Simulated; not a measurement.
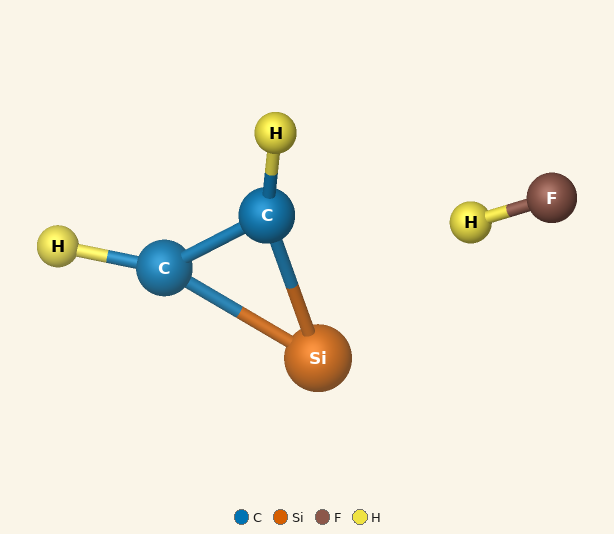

The geometry was computed by an optimisation with PBE0-D4/def2-TZVP. No frequency run is at hand to confirm it as a minimum. Level of theory: RHF-CCSD(T), frozen core/def2-TZVPP.

Computed properties:

The species is C2H3FSi.
- T1 diagnostic: 0.013

Cost: the CCSD(T)/def2-TZVPP run behind this (7 atoms in its input) took 39 s (wall time) on 2 threads of Arm Neoverse V1. The host was shared, and the program was a development build.
